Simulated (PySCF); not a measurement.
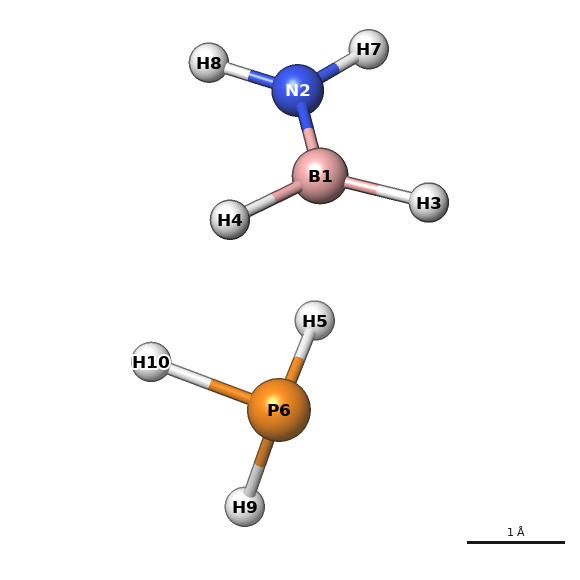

Numbered structure. Computed geometry: PBE0-D4/def2-TZVP optimisation. No frequency run is at hand to confirm it as a minimum.

List the bonds and their lengths.

```csv
bond,length (Å)
B1–N2,1.387
B1–H3,1.196
B1–H4,1.197
N2–H7,1.006
N2–H8,1.006
H5–P6,1.419
P6–H9,1.421
P6–H10,1.419
```

Run time: the PBE0-D4/def2-TZVP run behind this (10 atoms in its input) took 6 min of wall time on 4 threads of Arm Neoverse V2. The host was shared with other jobs.
